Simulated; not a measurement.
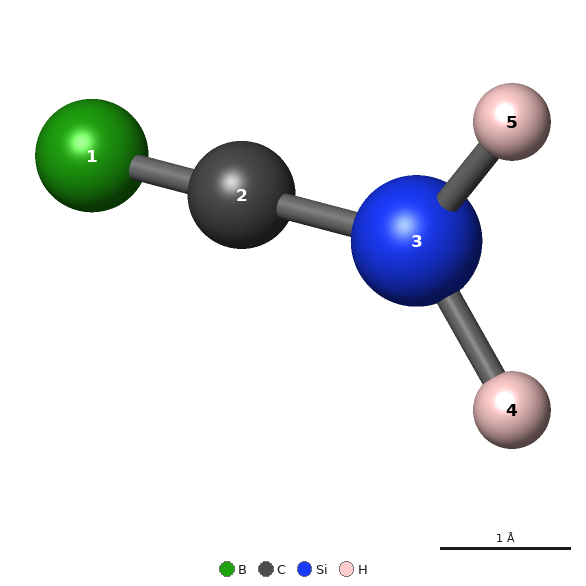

Orthographic view with a scale bar. State: charge −1, singlet. The geometry was computed by an optimisation with PBE0-D4/def2-TZVPD. No frequency run is at hand to confirm it as a minimum.

Write Cartesian coordinates in Å in the frame of the picture: x to the right, y up, z towards the viewer, origin at the mean of the atomic positions.

```xyz
5
CH2BSi
B   -2.03   0.53  -1.37
C   -0.88   0.23  -0.59
Si   0.48  -0.13   0.32
H    1.21  -1.43   0.38
H    1.21   0.79   1.25
```

Timing: the PBE0-D4/def2-TZVPD run behind this (5 atoms in its input) took 7 s of wall time on 2 threads of Arm Neoverse V2. The host was shared, so the time is rough. The program was a development build.
